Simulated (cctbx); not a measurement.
# What bonding does to the structure factors of VO₂

VO₂, tetragonal, space group P4₂/mnm (No. 136), with a = 4.602 Å and c = 2.851 Å. Static structure factors of the conventional cell, from a density by PBE in GPAW (a 550 eV cutoff and 4 × 4 × 7 k-points), are set against those of free spherical atoms at the same places. The cell and the atoms were relaxed with PBE first. The run is spin-polarised and started ferromagnetic. The right panel gives the relative changes of the structure factors for X-rays and for electrons, without the weakest reflections.

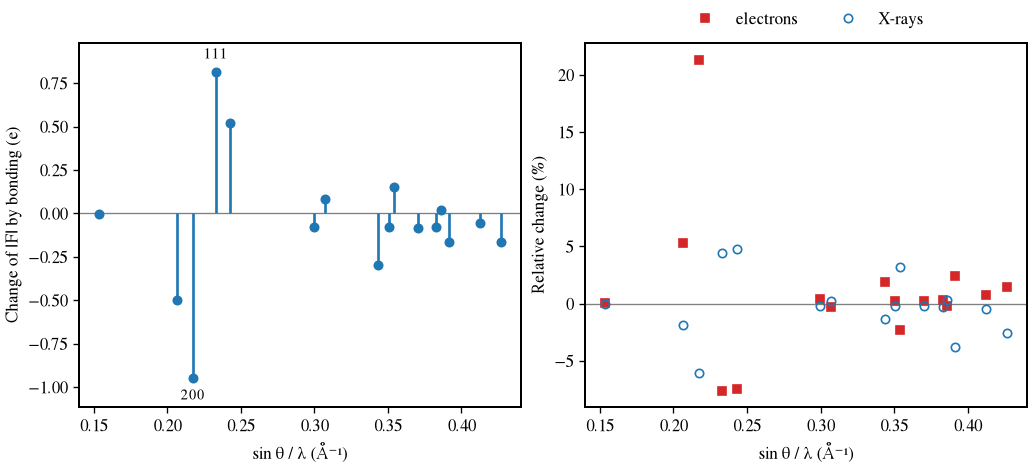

Among the reflections shown the largest change is on 200: |F| goes from 15.60 to 14.65 e, a change of −6.1 %. Past 0.30 Å⁻¹ no reflection shown changes by more than 0.30 e. Bonding rearranges the outer electrons, which are spread out and therefore scatter to small angles alone. Electrons feel the nuclei and the electrons together, and at low angles the two nearly cancel, so the same change of density weighs more: for electrons the structure factor of 200 changes by 21.3 %, for X-rays by −6.1 %.

Unless a measurement is named, the values are calculated.

Measured cost of this study's runs, whether or not they are used above (VO2), on shared hosts:

| program | run | level | atoms | k-mesh | cutoff | hardware | wall time |
| --- | --- | --- | --- | --- | --- | --- | --- |
| GPAW | SCF and density | PBE, spin-polarised | 6 | 7×4×4 | 550 eV | 4 MPI ranks of Arm Neoverse V2 | 21 s |
| cctbx | structure factors | – | – | – | – | 1 thread of Arm Neoverse V2 | 0.71 s |

Each time is that of one step. Some steps read the files of earlier runs, which need not all be listed here.
